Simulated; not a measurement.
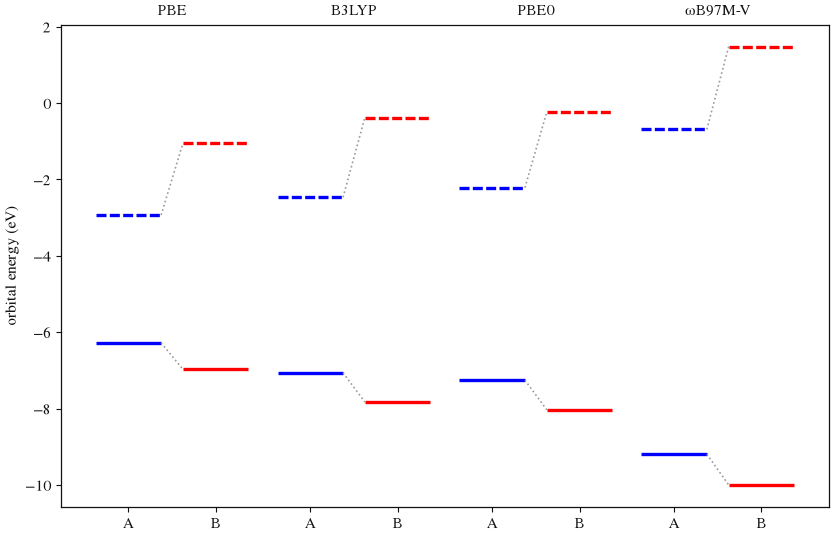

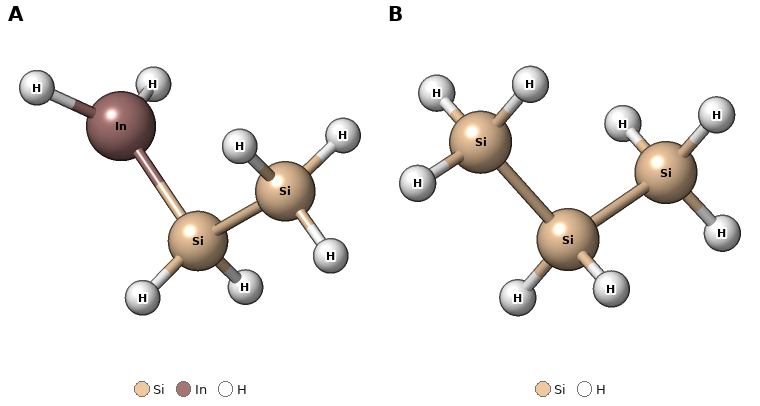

One change: A, InSi₂H₇ (SMILES [SiH3][SiH2][InH2]), becomes B, Si₃H₈ (SMILES [SiH3][SiH2][SiH3]). InH₂ on Si is replaced by SiH₃. HOMO (solid) and LUMO (dashed) computed in def2-TZVPP at PBE0-D4/def2-TZVP geometries, both minima by their frequencies, gas phase. Empty levels above zero depend strongly on the basis.

Q: What does the change do to HOMO and LUMO?

A: PBE: the HOMO falls by 0.69 eV, the LUMO rises by 1.89 eV, and the separation goes from 3.35 to 5.93 eV. B3LYP: the HOMO falls by 0.77 eV, the LUMO rises by 2.09 eV, and the separation goes from 4.60 to 7.45 eV. PBE0: the HOMO falls by 0.78 eV, the LUMO rises by 1.98 eV, and the separation goes from 5.04 to 7.80 eV. ωB97M-V: the HOMO falls by 0.81 eV, the LUMO rises by 2.17 eV, and the separation goes from 8.50 to 11.48 eV.

Q: Do the functionals agree on the effect?

A: They agree on the direction for both levels; the HOMO shift lies between −0.81 and −0.69 eV and the LUMO shift between 1.89 and 2.17 eV, while the separations themselves differ by up to 5.6 eV between functionals.

Known limits of this run: core potentials past krypton; spin-orbit coupling is left out, and with In it can shift these values.
